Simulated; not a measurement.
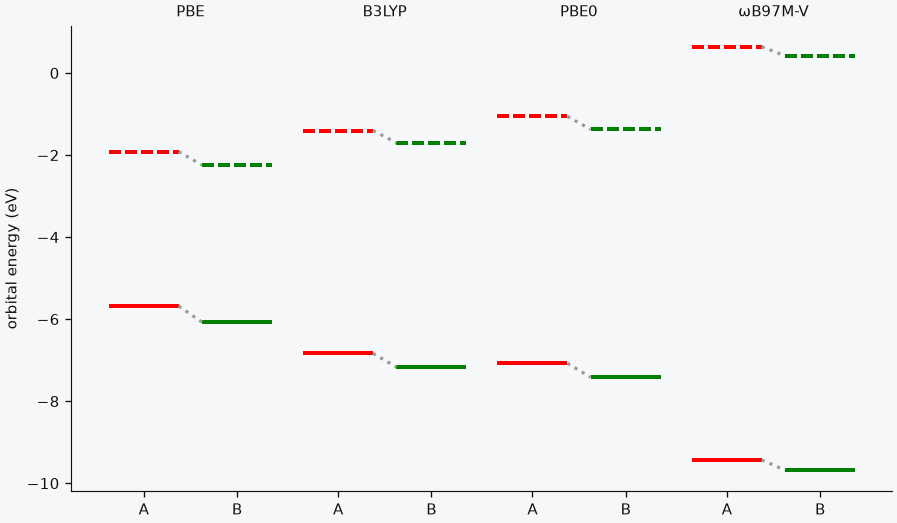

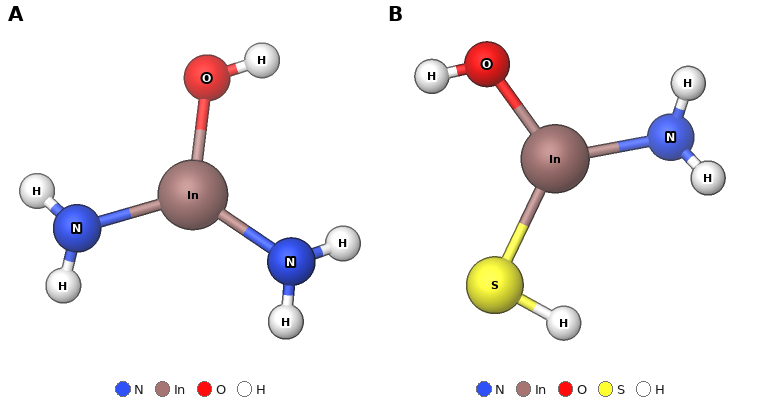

One change: A, InN₂H₅O (SMILES [NH2][In]([NH2])[OH]), becomes B, InNH₄SO (SMILES [NH2][In]([OH])[SH]). NH₂ on In is replaced by SH. HOMO (solid) and LUMO (dashed) computed in def2-TZVPP at PBE0-D4/def2-TZVP geometries, both minima by their frequencies, gas phase. Empty levels above zero depend strongly on the basis.

What does the change do to HOMO and LUMO?

Answer. PBE: the HOMO falls by 0.39 eV, the LUMO falls by 0.33 eV, and the separation goes from 3.77 to 3.83 eV. B3LYP: the HOMO falls by 0.33 eV, the LUMO falls by 0.30 eV, and the separation goes from 5.43 to 5.46 eV. PBE0: the HOMO falls by 0.34 eV, the LUMO falls by 0.32 eV, and the separation goes from 6.02 to 6.04 eV. ωB97M-V: the HOMO falls by 0.25 eV, the LUMO falls by 0.22 eV, and the separation goes from 10.07 to 10.10 eV.

Do the functionals agree on the effect?

Answer. They agree on the direction for both levels; the HOMO shift lies between −0.39 and −0.25 eV and the LUMO shift between −0.33 and −0.22 eV, while the separations themselves differ by up to 6.3 eV between functionals.

Known limits of this run: core potentials past krypton; spin-orbit coupling is left out, and with In it can shift these values.
